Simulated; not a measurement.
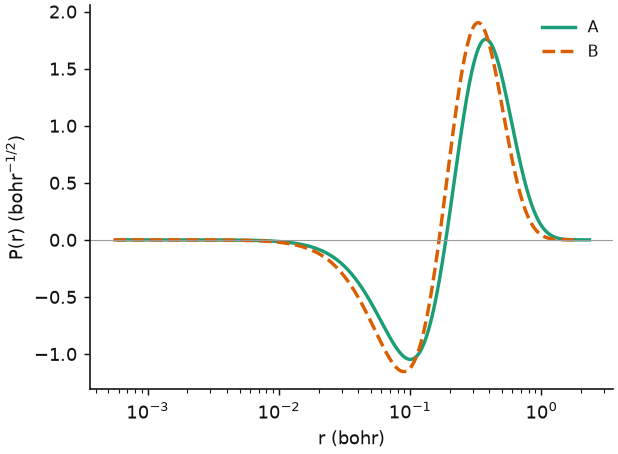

Two nuclei with the same 60 electrons, [Kr] 4d10 4f14, were computed: Po²⁴⁺; U³²⁺. Theory: Dirac Kohn-Sham, BLYP, spin-unpolarised, spherical densities, finite nucleus (computed with the in-house radial solver).

The plot shows P(r) = r R(r) of the 4d5/2 orbital in both runs (large components where relativistic).

Assign A and B.

Answer. A is Po²⁴⁺ (⟨r⟩ = 0.410 bohr, eigenvalue −1037 eV); B is U³²⁺ (⟨r⟩ = 0.353 bohr, eigenvalue −1600 eV). The larger nuclear charge pulls the orbital in.

Cost: two timed runs behind this needed 0.1 s of wall time each, on one thread (processor not recorded).
